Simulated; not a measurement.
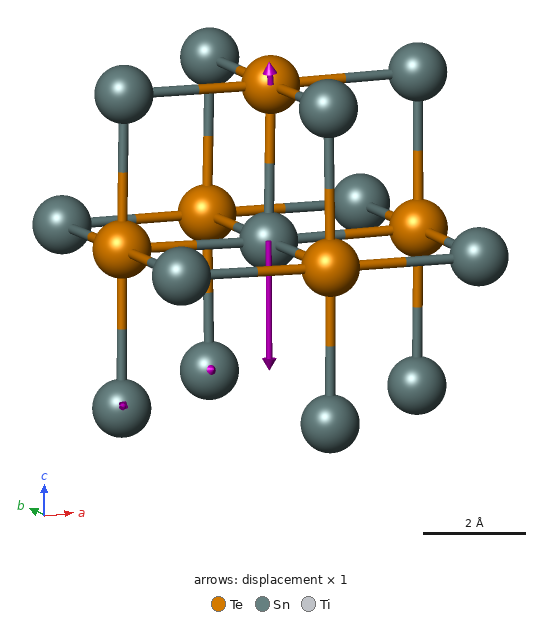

A relaxation of a defect cell of composition Te31Sn31Ti. The starting structure is drawn; purple arrows show the displacements, at their true length.

Style: ball-and-stick. Shown: the atoms within 5.0 Å of the atom that moves most (axes of the cell of the calculation (origin shifted)), slightly off an axis.

Level of theory: DFT, PBEsol, PAW, plane waves. (plane-wave cutoff 420 eV; k-point mesh 1 × 1 × 1; mesh shifted by (0.25, 0.25, 0.25); no spin polarisation; atoms relaxed in a fixed cell; force threshold 0.03 eV/Å; at most 80 steps)

Atoms of which element are displaced furthest, and by how much?

Answer. Tin: up to 2.59 Å, against 0.48 Å for tellurium.

What did the optimiser do to the structure, and how much energy did it gain?

Answer. After 22 accepted moves (23 points after the start) the energy has fallen by 2.240 eV per cell of the calculation. The largest force component goes from 0.98 to 0.023 eV/Å. The line search rejected the trial step at point 21 of the run. The largest move is that of a Sn atom, 2.59 Å along −c. By element the largest moves are Sn 2.59 Å, Te 0.48 Å, Ti 0.09 Å. The cell doesn't change. Some distances before and after: Sn–Te 3.122 → 6.182 Å, Sn–Te 3.111 → 4.103 Å, Sn–Te 3.126 → 4.081 Å, Sn–Te 3.160 → 4.017 Å. Bonds break, among them: Sn–Te (3.11 → 4.10 Å), Sn–Te (3.12 → 6.18 Å), Sn–Te (3.13 → 4.08 Å).

Time and hardware: the PBEsol relaxation behind this (63 atoms in its input) took 45 s of wall time on one NVIDIA H100 GPU, with 4 threads of AMD EPYC 7R13. Command: `dft run in.yaml --threads 4 --pin off --max-ram 42750MiB --runs-dir r --events-out ev --progress --plain --backend cuda --devices 0, --max-vram 37GiB`. The host was shared, and the program was a development build.
